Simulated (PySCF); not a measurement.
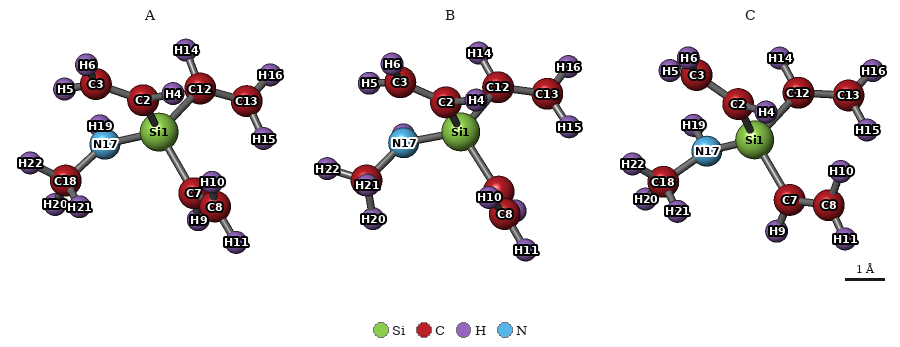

3 geometries from one relaxation of C₇H₁₃NSi, in shuffled order. Style: ball-and-stick. Shown face on.

The start comes from GFN2-xTB. Its atoms were then displaced at random by about 0.03 Å.

Level of theory: PySCF 2.14.0, density-fitted response routines, PBE0-D3(BJ)/def2-SVP geometry optimisation, gas phase. 

### Order the frames from highest to lowest energy.

C, A, B. They are steps 0, 9, 30, at +1.238 eV, +0.042 eV relative to the last. The atom that moves furthest after the best rigid fit is H10 (1.60 Å). Largest moves by element: H 1.60 Å, C 0.69 Å, N 0.28 Å, Si 0.27 Å. Among the contacts that change: C8–H11 0.999 → 1.096 Å, Si1–C12 1.967 → 1.871 Å, C2–H4 1.182 → 1.098 Å, C13–H16 1.024 → 1.096 Å. Among the angles between lasting bonds that change: C12–C13–H15 112.6° → 121.7°, C12–C13–H16 130.6° → 122.3°, C2–Si1–N17 116.7° → 108.5°. Among other motions, groups turn about Si1–C7 by about 60°. After 30 geometry steps the energy has fallen by 1.238 eV. The run took 5.9 min on 2 threads of Intel(R) Xeon(R) CPU @ 2.60GHz, with other jobs on the host.
